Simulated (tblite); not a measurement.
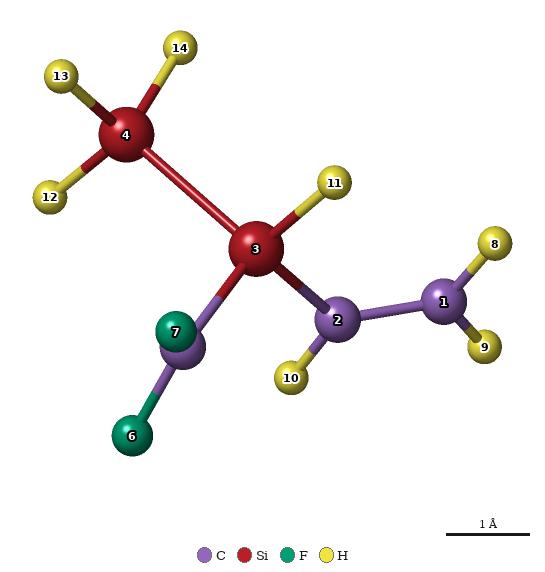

Starting structure of C₃H₇F₂Si₂ (multiplicity 2). The picture is a ball-and-stick view, seen from a free direction.

Level of theory: tblite, GFN2-xTB geometry optimisation, gas phase.

```xyz
14

C    -2.5536   -0.3601   -0.0274
C    -1.3433   -0.2430   -0.5700
Si    0.1492    0.4939    0.2618
Si    1.7080   -1.1412    0.6894
C     0.9515    1.7379   -0.7816
F     1.0906    1.5208   -2.1165
F     1.4350    2.8796   -0.2471
H    -2.7943    0.0000    0.9783
H    -3.3682   -0.8112   -0.5919
H    -1.1605   -0.6105   -1.5638
H    -0.3006    1.1079    1.5439
H     2.1353   -1.8148   -0.5618
H     2.9049   -0.5689    1.3694
H     1.1452   -2.1908    1.5952
```

Where does the relaxation end?

Answer. After 135 geometry steps the energy has fallen by 7.44 kcal/mol. The atom that moves furthest after the best rigid fit is H8 (1.33 Å). By element the largest moves are H 1.33 Å, F 0.59 Å, C 0.47 Å, Si 0.25 Å. Near-neighbour distances that change, for instance: Si3–C5 1.811 → 1.868 Å, Si3–Si4 2.299 → 2.343 Å, Si4–H14 1.496 → 1.466 Å, Si4–H13 1.491 → 1.464 Å. Among the angles between lasting bonds that change: F6–C5–F7 119.1° → 107.6°, C5–Si3–H11 110.3° → 102.1°, Si4–Si3–C5 107.2° → 115.2°. Among other motions, groups turn about C2–Si3 by about 55°. Cost: 0.92 s on 1 thread of Arm Neoverse V1 (shared host).

History of the run:

| step | E − E(0), kcal/mol |
| --- | --- |
| 0 | 0.00 |
| 1 | -1.95 |
| 2 | -3.98 |
| 3 | -4.74 |
| 4 | -5.37 |
| 5 | -5.58 |
| 6 | -5.82 |
| 7 | -6.14 |
| 8 | -6.44 |
| 9 | -6.66 |
| 10 | -6.81 |
| 17 | -7.00 |
| 23 | -7.02 |
| 30 | -7.05 |
| 36 | -7.09 |
| 43 | -7.14 |
| 49 | -7.15 |
| 56 | -7.16 |
| 63 | -7.19 |
| 69 | -7.21 |
| 76 | -7.22 |
| 82 | -7.23 |
| 89 | -7.27 |
| 96 | -7.32 |
| 102 | -7.37 |
| 109 | -7.38 |
| 115 | -7.39 |
| 122 | -7.42 |
| 128 | -7.43 |
| 135 | -7.44 |

The structure at the end:

```xyz
14

C    -2.3010   -0.7613   -0.0445
C    -1.4379    0.0853   -0.5833
Si    0.1366    0.6572    0.2817
Si    1.5109   -1.1568    0.8389
C     0.8834    1.8812   -0.9153
F     1.0453    1.5994   -2.2182
F     1.9021    2.6714   -0.5409
H    -2.1542   -1.1682    0.9439
H    -3.1964   -1.0854   -0.5525
H    -1.6387    0.4595   -1.5798
H    -0.1896    1.5118    1.4340
H     1.9051   -1.9218   -0.3464
H     2.7284   -0.7047    1.5151
H     0.8053   -2.0680    1.7453
```

The end point in the same view:

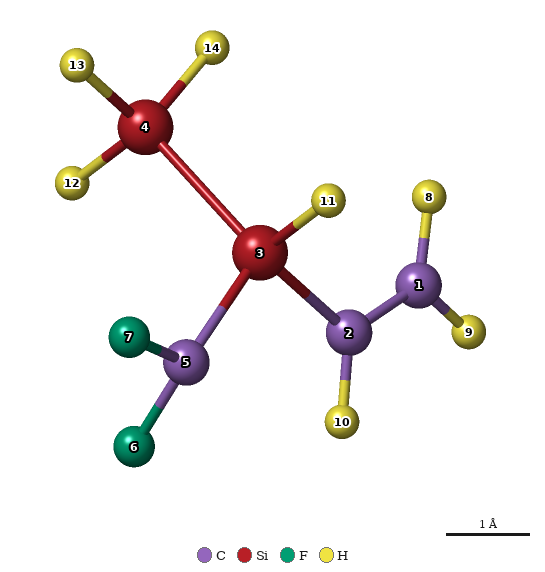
